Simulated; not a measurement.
# Fe/AgBr/Fe, plane by plane

A film of AgBr between Fe on both sides, with empty space beyond the electrodes. The atoms were relaxed with PBE.

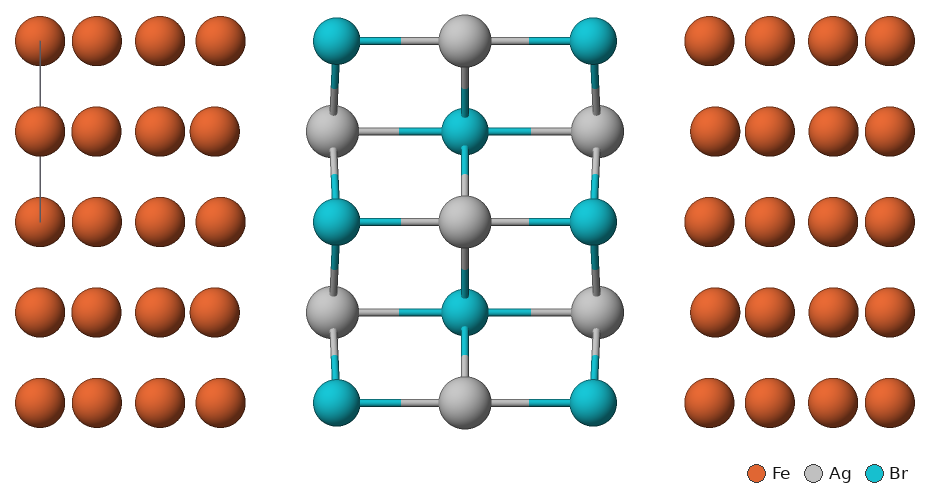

AgBr has the rock-salt structure here. Left to right the picture shows four planes of Fe, three planes that hold Ag and Br, and four planes of Fe. From its first to its last plane the AgBr film measures 5.95 Å. On both sides the electrode's nearest plane stands 2.67 Å away. To share one net in the plane, the materials are stretched (+) or compressed (−) along the interface: Fe by +3.2 %.

| plane | atoms | distance to the next (Å) |
| --- | --- | --- |
| 1 | 2 Fe | 1.29 |
| 2 | 2 Fe | 1.45 |
| 3 | 2 Fe | 1.31 |
| 4 | 2 Fe | 2.67 |
| 5 | 1 Br and 1 Ag | 2.98 |
| 6 | 1 Br and 1 Ag | 2.98 |
| 7 | 1 Br and 1 Ag | 2.67 |
| 8 | 2 Fe | 1.31 |
| 9 | 2 Fe | 1.45 |
| 10 | 2 Fe | 1.29 |
| 11 | 2 Fe |  |

The run (relaxation of atoms, PBE, spin-polarised, Fe16Ag3Br3, 22 atoms, k-mesh 6×6×1, cutoff 420 eV) took 16 s on 1 × NVIDIA GB200 with 8 threads of Arm Neoverse V2, shared host.
